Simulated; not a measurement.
**Band gap of SnH2C (chair-type functionalised monolayer) from density functionals to GW**

Which level of theory is worth its cost for the gap of SnH2C (chair-type functionalised monolayer)?

Method: density functionals, hybrids and G0W0, plane waves, PAW.

## 1. The structure

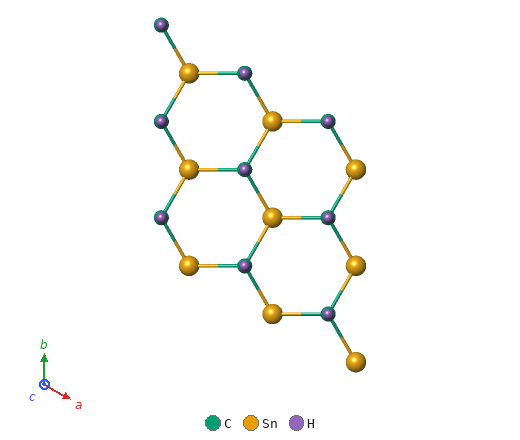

The starting structure, seen from above (carbon teal, tin orange, hydrogen purple). 3×3×1 cells are drawn.

The cell holds 4 atoms: 1 C, 1 Sn and 2 H. Cell: a = 3.605 Å, b = 3.605 Å, c = 30.200 Å, α = 90.0°, β = 90.0°, γ = 120.0°. Vacuum lies along c.

The structure was relaxed with PBE. The runs that relaxed it are not among those shown. The Coulomb interaction is cut off across the vacuum.

## 2. PBE on the 6×6×1 mesh

The cheap functional maps the bands first; the places of the edges decide which points the dearer methods must see.

This step: DFT, PBE, plane waves, PAW; PAW set soft_1.

Input file input.yaml:

```yaml
crystal:
  lattice:
    - [3.6052135561, 0.0, 0.0]
    - [-1.8026067781, 3.1222065257, 0.0]
    - [0.0, 0.0, 30.2]
  atoms:
    - { symbol: C, position: [0.3333333333, 0.6666666667, 0.5214790811] }
    - { symbol: Sn, position: [0.6666666667, 0.3333333333, 0.4994250545] }
    - { symbol: H, position: [0.3333333333, 0.6666666667, 0.5579564169] }
    - { symbol: H, position: [0.6666666667, 0.3333333333, 0.4420435831] }
  periodic: [true, true, false]
kpoints:
  mp_grid: { grid: [6, 6, 1] }
  band_path:
    path:
      - [0, 0, 0]
      - [0.5, 0, 0]
      - [0.3333333333333, 0.3333333333333, 0]
      - [0, 0, 0]
    npoints: 10
hamiltonian:
  xc: pbe
  pseudopotentials: { kind: paw, paw: { folder: soft_1 } }
scf:
  occupations: { method: fermi_dirac, width: 0.02 }
  n_extra_bands: 5
output:
  eigenvalues: true
  forces: true
  stress: true
  write_density: true
  write_potential: true
  elf: true
  volumetric_format: npy
```

Command:

```
> dft run input.yaml --threads 4 --pin off --max-ram 17510MiB --backend cpu --events-out ev --progress --plain --runs-dir out
```

Numbers of over 12 decimals in the logs are rounded to 6 here.

What it wrote:

```text
scf.n_extra_bands = 5 over 10 filled bands (N_el = 20.0): the run solves 15 bands
Engine: dft, aarch64-unknown-linux-gnu
Pseudopotentials: kind: paw
Pseudopotential: C, paw, valence charge 4, recommended cutoff 420 eV (normal), soft_1/C.paw
Pseudopotential: Sn, paw, valence charge 14, recommended cutoff 420 eV (normal), soft_1/Sn.paw
Pseudopotential: H, paw, valence charge 1, recommended cutoff 420 eV (normal), soft_1/H.paw
Functional definition: PBE
  parameter kappa = 0.804
  parameter beta = 0.066725
  exchange = pbe_x(kappa = kappa, mu = beta*pi^2/3)
  correlation = pbe_c(beta = beta)
Crystal: 4 atoms, lattice volume = 339.938 Å³
Basis set: ecut = 420 eV, 6557 PW (Γ), exchange–correlation on 50×50×432 points (8 copies of the dense FFT grid, shifted against one another)
Bands: 15, of which v1, the nominal top of the filled ones, is band 10 counted from 1 (9 counted from 0)
Symmetry: 6 space group operations
Space group: P3m1 (ITA 156), of the structure as read, at distance tolerance 7.0e-5 Å
k-points: 7 of 36 (time reversal used)
Non-local potential: C, projectors of the file, l = 0: 2, l = 1: 2, l = 2: 1
Non-local potential: Sn, projectors of the file, l = 0: 2, l = 1: 2, l = 2: 2, l = 3: 1
Non-local potential: H, projectors of the file, l = 0: 2, l = 1: 1
PAW form: soft (Blöchl's): semilocal exchange-correlation on the pseudo side does not see the compensation charge
PAW one-centre angular grid: C, 110 points (default); XC on 64 Gauss nodes
PAW one-centre angular grid: Sn, 590 points (default); XC on 64 Gauss nodes
PAW one-centre angular grid: H, 110 points (default); XC on 64 Gauss nodes
Initial density: superposition of atomic densities (neutral atoms: chi_scale 0, normalization atom)
Initial wavefunctions: pseudopotential atomic-orbital guess
Functional: x = pbe(κ = 0.804, μ = 0.219515), c = pbe(β = 0.066725)
SCF iter   1: F=—  HF=-6308.277735 eV  |F-HF|=—  |Δ(HF+E_count)|=         —  Δρ=4.23e-2  dr2=9.16e0  ethr=3.10e-3  ⟨swp⟩=12.3  Hψ=953  notcnv=0
preconditioner: auto → none  [insulator: Δε(μ)=3.742 eV  Ē_g=18.667 eV  σ=0.020 eV  W_gap=1.00  n_scr=16 (ndim 8)  ℏωp=9.0 eV  f_vac=0.783  D(μ)=0.00/eV (n_scr^D=0)  ε∞_Penn≈1.2]
SCF iter   2: F=—  HF=-6306.413217 eV  |F-HF|=—  |Δ(HF+E_count)|=    1.86e0  Δρ=2.59e-2  dr2=3.33e0  ethr=3.10e-3  ⟨swp⟩=5.9  Hψ=402  notcnv=0  defer=7
SCF iter   3: F=—  HF=-6305.738587 eV  |F-HF|=—  |Δ(HF+E_count)|=   6.75e-1  Δρ=8.39e-3  dr2=4.98e-1  ethr=3.10e-3  ⟨swp⟩=4.9  Hψ=332  notcnv=0  defer=7
SCF iter   4: F=—  HF=-6305.641528 eV  |F-HF|=—  |Δ(HF+E_count)|=   9.71e-2  Δρ=4.31e-3  dr2=6.72e-2  ethr=2.49e-3  ⟨swp⟩=3.7  Hψ=242  notcnv=0  defer=6
SCF iter   5: F=—  HF=-6305.628161 eV  |F-HF|=—  |Δ(HF+E_count)|=   1.34e-2  Δρ=1.35e-3  dr2=5.27e-3  ethr=3.36e-4  ⟨swp⟩=4.3  Hψ=192  notcnv=0  defer=7
SCF iter   6: F=—  HF=-6305.627928 eV  |F-HF|=—  |Δ(HF+E_count)|=   2.33e-4  Δρ=2.56e-4  dr2=9.64e-5  ethr=2.63e-5  ⟨swp⟩=3.4  Hψ=232  notcnv=0  defer=7
SCF iter   7: F=—  HF=-6305.628075 eV  |F-HF|=—  |Δ(HF+E_count)|=   1.47e-4  Δρ=7.76e-5  dr2=8.94e-6  ethr=4.82e-7  ⟨swp⟩=3.0  Hψ=198  notcnv=0  defer=7
SCF iter   8: F=—  HF=-6305.628085 eV  |F-HF|=—  |Δ(HF+E_count)|=   9.68e-6  Δρ=1.04e-5  dr2=5.09e-7  ethr=4.47e-8  ⟨swp⟩=2.7  Hψ=171  notcnv=0  defer=7
SCF iter   9: F=-6305.628085 eV  HF=-6305.628085 eV  |F-HF|=2.15e-9  |Δ(HF+E_count)|=   1.39e-9  Δρ=2.56e-6  dr2=2.42e-8  ethr=5.00e-10  ⟨swp⟩=25.1  Hψ=1283  notcnv=0
SCF 1 converged in 9 iterations: F = -6305.628085 eV  dr2 = 2.42e-8
[...]
NSCF: frozen V_eff on 31 k-points
WARN: The output density's exchange-correlation potential varies sharply where the density is thin. Do not read a vacuum level from v_tot or v_xc, or from such a field of the output density. On a cell that repeats whose density bears no net charge and no dipole along the vacuum's axis use v_es (v_loc + v_h of the components); under efield.dipole_correction with no amplitude use v_es + v_field, which holds any externa [...]
SCF converged after 9 iterations
Free energy (F): -6305.628085 eV
Harris-Foulkes:  -6305.628085 eV  (|F-HF|=2.15e-9)
Internal energy: -6305.628085 eV  (E = F + TS)
E sigma→0 (E₀):  -6305.628085 eV
Fermi energy:    -3.822341 eV
--- Per-component energies (eV) ---
  E_band       = -352.202923
  E_kinetic    = 280.331835
  E_local      = -22663.651915  (includes V_loc(G=0)·N_el)
  E_nonlocal   = 169.675865
  E_hartree    = 11178.117807
  E_xc         = -189.168609
  E_vxc        = -159.283756  (∫ρ·V_xc dr)
  E_paw        = -4472.473475  (= ΣΔE_a)
  E_vpaw       = -335.514874  (= ΣTr[D̂ρ^β])
  E_aug_tail   = -0.001720  (compensation charges beyond the density's cutoff)
  E_ewald      = 9391.542128
  E_smearing   = -0.000000  (= −TS)
  E_closure    = -0.000000  (closes the sum)
  Σ components = -6305.628085   (vs F -6305.628085, Δ=0.00e0)
--- Forces (eV/Å), atoms counted from 1 ---
  atom   1  C      0.00000000     0.00000000    -0.00163767
  atom   2  Sn    -0.00000000    -0.00000000     0.00153635
  atom   3  H     -0.00000000    -0.00000000     0.00073157
  atom   4  H      0.00000000     0.00000000    -0.00067439
  max |Σ_I F_I| component: 4.41e-5 eV/Å
--- 2D stress c σ (N/m, compression-positive) ---
       -0.005236      -0.000000       0.000000
       -0.000000      -0.005236       0.000000
        0.000000       0.000000       0.000000
  P = ½ c Tr σ = -0.0052 N/m
--- Band table (eV; the first three rows and the last of 7) ---
  k-point 0: bands = [... 6 lower, -11.6384, -7.2255, -4.9086, -4.9086, -2.7499, -1.0765 (-1.0781°), -0.2755, -0.0971, ... 1 higher]
  k-point 1: bands = [... 6 lower, -11.4990, -7.2448, -6.5981, -5.3748, -1.6458 (-1.6458°), -0.6231 (-0.6246°), 0.0707, 0.1962, ... 1 higher]
  k-point 2: bands = [... 6 lower, -11.4217, -8.6963, -7.1566, -6.1307, -1.4753, 0.0181 (0.0181°), 0.3713 (0.3711°), 1.2948, ... 1 higher]
  k-point 6: bands = [... 6 lower, -11.6433, -8.8273, -8.5146, -7.1683, -0.0972, 0.8181, 1.0333, 1.7833, ... 1 higher]
  ° read free of the cell's end (the report's vacuum.weakly_bound_levels)
```

The job ended after 4.1 s (4 threads of Arm Neoverse V1, shared host; peak memory 0.53 GiB).

Reading the cycles: dr2 is the Hartree energy of the density residual (eV), the measure of convergence; HF is the Harris–Foulkes estimate of the energy, which meets the free energy F at convergence.

Numbers from this step:

* filled bands: 10
* gap: 2.159 eV
* valence top at: Γ
* conduction bottom at: Γ
* least direct gap: 2.159 eV
* cell height: 30.20 Å
* thickness between outer atoms: 3.501 Å
* ionisation potential (top face): 4.208 eV
* electron affinity (top face): 2.050 eV

The gap is direct, at Γ.

## 3. PBE+SOC on the 9×9×1 mesh

Spin-orbit coupling can split or shift the edges; a non-collinear run measures by how much.

This step: DFT, PBE with spin-orbit coupling, plane waves, PAW; PAW set soft_1.

input.yaml, as its differences from that of step 2:

```diff
@@ -12,3 +12,3 @@
 kpoints:
-  mp_grid: { grid: [6, 6, 1] }
+  mp_grid: { grid: [9, 9, 1] }
   band_path:
@@ -22,6 +22,9 @@
   xc: pbe
-  pseudopotentials: { kind: paw, paw: { folder: soft_1 } }
+  pseudopotentials: { kind: paw_fr, paw: { folder: soft_1 } }
 scf:
-  occupations: { method: fermi_dirac, width: 0.02 }
-  n_extra_bands: 5
+  occupations: { method: fixed }
+  n_extra_bands: 10
+magnetization:
+  noncollinear: true
+  spin_orbit: true
 output:
@@ -30,5 +33 @@
   stress: true
-  write_density: true
-  write_potential: true
-  elf: true
-  volumetric_format: npy
```

What it wrote:

```text
[...]
non-collinear run that drives no moment, with spin-orbit: no starting moment large enough to seed its density (crystal.atoms[].spin), no starting occupations that ask for one, no magnetisation constraint and no magnetic field, so the semilocal B_xc is pinned to zero
Crystal: 4 atoms, lattice volume = 339.938 Å³
Basis set: ecut = 420 eV, 6557 PW (Γ), exchange–correlation on 50×50×432 points (8 copies of the dense FFT grid, shifted against one another)
Bands: 30, of which v1, the nominal top of the filled ones, is band 20 counted from 1 (19 counted from 0)
Symmetry: 6 space group operations + 6 with time reversal
[...]
k-points: 12 of 81 (time reversal used)
Projection manifold: j_resolved (fully-relativistic pseudo-atomic orbitals)
[...]
atom   3  H     -0.00000000    -0.00000000     0.00005220
  atom   4  H      0.00000000     0.00000000     0.00925789
  max |Σ_I F_I| component: 9.84e-5 eV/Å
--- 2D stress c σ (N/m, compression-positive) ---
       -0.017947      -0.000000       0.000000
        0.000000      -0.017947       0.000000
        0.000000       0.000000       0.000000
  P = ½ c Tr σ = -0.0179 N/m
--- Band table (eV; the first three rows and the last of 12) ---
  k-point 0: bands = [... 16 lower, -4.9655, -4.9655, -4.8732, -4.8732, -2.7505, -2.7505, -1.0772 (-1.0788°), -1.0772 (-1.0788°), ... 6 higher]
  k-point 1: bands = [... 16 lower, -5.9279, -5.8262, -5.1482, -5.1376, -2.0719 (-2.0719°), -2.0341 (-2.0341°), -0.8562 (-0.8579°), -0.8536 (-0.8554°), ... 6 higher]
  k-point 2: bands = [... 16 lower, -7.0963, -7.0230, -5.6532, -5.6440, -1.4245 (-1.4245°), -1.4083 (-1.4083°), -0.4018 (-0.4024°), -0.3999 (-0.4006°), ... 6 higher]
  k-point 11: bands = [... 16 lower, -8.6313, -8.4248, -7.1717, -7.1630, -0.1241, -0.0702, 0.8112, 0.8192, ... 6 higher]
  ° read free of the cell's end (the report's vacuum.weakly_bound_levels)
[key lines of the parts left out:]
SCF converged after 9 iterations
Magnetization: |M| = 0.0000 μB,  M = (+0.0000, +0.0000, +0.0000) μB
Free energy (F): -6307.778466 eV
Fermi energy:    -4.873213 eV
```

It took 28 s on 4 threads; peak memory 1.2 GiB.

Numbers from this step:

```
filled bands                    : 20
gap                             : 2.123 eV
valence top at                  : Γ
conduction bottom at            : Γ
least direct gap                : 2.123 eV
cell height                     : 30.20 Å
thickness between outer atoms   : 3.501 Å
ionisation potential (top face) : 4.176 eV
electron affinity (top face)    : 2.053 eV
```

The gap stands −0.04 eV against PBE.

## 4. r2SCAN on the 9×9×1 mesh

The meta-GGA depends on the orbitals through the kinetic-energy density, which usually opens the gap somewhat.

This step: DFT, r2SCAN, plane waves, PAW; PAW set soft_1.

input.yaml, the sections that differ from step 3:

```yaml
kpoints:
  mp_grid: { grid: [9, 9, 1] }
  band_path:
    path: [[0.0, 0.0, 0.0], [0.5, 0.0, 0.0], [0.3333333333, 0.3333333333, 0.0]]
    npoints: 1
hamiltonian:
  xc: r2scan
  pseudopotentials: { kind: paw, paw: { folder: soft_1 } }
scf:
  occupations: { method: fixed }
  n_extra_bands: 5
# crystal, output: as in step 3
# magnetization: removed
```

What it wrote:

```text
[...]
Crystal: 4 atoms, lattice volume = 339.938 Å³
Basis set: ecut = 500 eV, 8739 PW (Γ), exchange–correlation on 108×108×900 points (64 copies of the dense FFT grid, shifted against one another)
Bands: 15, of which v1, the nominal top of the filled ones, is band 10 counted from 1 (9 counted from 0)
Symmetry: 6 space group operations
[...]
k-point 1: bands = [... 6 lower, -12.0040, -7.5370, -6.0488, -5.3056, -1.8392 (-1.8392°), -0.5334 (-0.5598°), 0.0269, 0.5471, ... 1 higher]
  k-point 2: bands = [... 6 lower, -11.8458, -7.8473, -7.3292, -5.8353, -1.1666 (-1.1666°), -0.0409 (-0.0511°), 0.4277, 0.6105, ... 1 higher]
  k-point 11: bands = [... 6 lower, -11.9886, -9.1955, -8.8041, -7.4803, 0.0880, 1.1477, 1.3021, 2.1454, ... 1 higher]
  ° read free of the cell's end (the report's vacuum.weakly_bound_levels)
[key lines of the parts left out:]
SCF converged after 9 iterations
Free energy (F): -6320.967535 eV
Fermi energy:    -5.066660 eV
P = ½ c Tr σ = -0.9809 N/m
```

The job ended after 8.9 s (4 threads; peak memory 1.1 GiB).

This step gave:

```
gap                             : 2.479 eV
valence top at                  : Γ
conduction bottom at            : Γ
least direct gap                : 2.479 eV
ionisation potential (top face) : 4.352 eV
electron affinity (top face)    : 1.873 eV
```

The gap stands +0.32 eV against PBE.

## 5. HSE06 on the 6×6×1 mesh

HSE06 mixes in a quarter of exact exchange at short range. Exchange couples all pairs of k points, which makes a full band path dear, so levels are read on the mesh and at chosen points.

This step: DFT, HSE06, plane waves, PAW; PAW set soft_1.

input.yaml, as its differences from that of step 4:

```diff
@@ -12,3 +12,3 @@
 kpoints:
-  mp_grid: { grid: [9, 9, 1] }
+  mp_grid: { grid: [6, 6, 1] }
   band_path:
@@ -17,3 +17,3 @@
 hamiltonian:
-  xc: r2scan
+  xc: hse06
   pseudopotentials: { kind: paw, paw: { folder: soft_1 } }
@@ -22,5 +22,8 @@
   n_extra_bands: 5
+  convergence: { dr2_threshold: 1.0e-10 }
 output:
   eigenvalues: true
-  forces: true
-  stress: true
+  write_density: true
+  write_potential: true
+  elf: true
+  volumetric_format: npy
```

What it wrote:

```text
[...]
davidson cushion auto → on  (no smearing: the cushion is to keep the highest requested band from converging to the state above it; pin scf.eigensolver.cushion to override)
Crystal: 4 atoms, lattice volume = 339.938 Å³
Basis set: ecut = 420 eV, 6557 PW (Γ)
Bands: 15, of which v1, the nominal top of the filled ones, is band 10 counted from 1 (9 counted from 0)
Symmetry: 6 space group operations
[...]
k-points: 7 of 36 (time reversal used)
[...]
k-point 0: bands = [... 6 lower, -12.8069, -8.0325, -5.4037, -5.4037, -2.3593, -0.9047, -0.2623, 0.1356, ... 1 higher]
  k-point 1: bands = [... 6 lower, -12.6502, -8.0566, -7.2118, -5.9152, -1.2818, -0.3579, 0.1471, 0.4346, ... 1 higher]
  k-point 2: bands = [... 6 lower, -12.5356, -9.5914, -7.9409, -6.7491, -1.0896, 0.4046, 0.7287, 1.3506, ... 1 higher]
  k-point 6: bands = [... 6 lower, -12.7117, -9.8023, -9.3429, -7.9351, 0.2883, 1.4298, 1.4902, 2.4648, ... 1 higher]
  the weakly bound empty levels are not read free of the cell's end (exact_exchange)
[key lines of the parts left out:]
Free energy (F): -6309.872047 eV
Fermi energy:    -5.403746 eV
```

Wall time 73 s (4 threads); peak memory 4.2 GiB.

Numbers from this step:

```yaml
gap: 3.044 eV
valence_top_at: Γ
conduction_bottom_at: Γ
least_direct_gap: 3.044 eV
ionisation_potential_top_face: 4.690 eV
electron_affinity_top_face: 1.645 eV
```

The gap stands +0.89 eV against PBE.

## 6. PBE0 on the 6×6×1 mesh

PBE0 differs from HSE06 by long-range exchange, so the pair shows what that tail is worth.

This step: DFT, PBE0, plane waves, PAW; PAW set soft_1.

input.yaml, as its differences from that of step 5:

```diff
@@ -17,3 +17,3 @@
 hamiltonian:
-  xc: hse06
+  xc: pbe0
   pseudopotentials: { kind: paw, paw: { folder: soft_1 } }
@@ -22,8 +22,3 @@
   n_extra_bands: 5
-  convergence: { dr2_threshold: 1.0e-10 }
 output:
   eigenvalues: true
-  write_density: true
-  write_potential: true
-  elf: true
-  volumetric_format: npy
```

What it wrote:

```text
[...]
Crystal: 4 atoms, lattice volume = 339.938 Å³
Basis set: ecut = 420 eV, 6557 PW (Γ)
Bands: 15, of which v1, the nominal top of the filled ones, is band 10 counted from 1 (9 counted from 0)
Symmetry: 6 space group operations
[...]
k-points: 7 of 36 (time reversal used)
[...]
k-point 0: bands = [... 6 lower, -13.2324, -8.4324, -5.7596, -5.7596, -2.0319, -0.7331, -0.1645, 0.3908, ... 1 higher]
  k-point 1: bands = [... 6 lower, -13.0739, -8.4535, -7.5957, -6.2783, -0.9653, -0.1722, 0.2778, 0.7062, ... 1 higher]
  k-point 2: bands = [... 6 lower, -12.9578, -10.0002, -8.3384, -7.1236, -0.7425, 0.6890, 1.0368, 1.4331, ... 1 higher]
  k-point 6: bands = [... 6 lower, -13.1367, -10.2055, -9.7579, -8.3310, 0.6465, 1.8042, 1.8588, 2.8475, ... 1 higher]
  the weakly bound empty levels are not read free of the cell's end (exact_exchange)
[key lines of the parts left out:]
Free energy (F): -6309.195333 eV
Fermi energy:    -5.759575 eV
```

It took 75 s on 4 threads; peak memory 4.2 GiB; 4.7 min of CPU time.

Numbers from this step:

- gap: 3.728 eV
- valence top at: Γ
- conduction bottom at: Γ
- least direct gap: 3.728 eV
- ionisation potential (top face): 5.045 eV
- electron affinity (top face): 1.317 eV

The gap stands +1.57 eV against PBE.

(Continued in part 2 of 2.)

[Paths, hosts, dates, memory and timing lines, banners, echoed tables and standing remarks are left out of the program output.]

[Logs are printed without paths, hosts, clocks, repeated set-up lines and the standing remarks that a program may print on its own settings, such as how far it seeks lower states.]

[Runs of the session that timed out or met a known fault of the program may be left out.]

[Cells called generated may have been cut or substituted from an entry of the Crystallography Open Database or the Materials Project.]

[Hosts, paths, dates, database ids (printed as entryN), source tags and the programs' standing remarks are cut or masked in the printed files.]
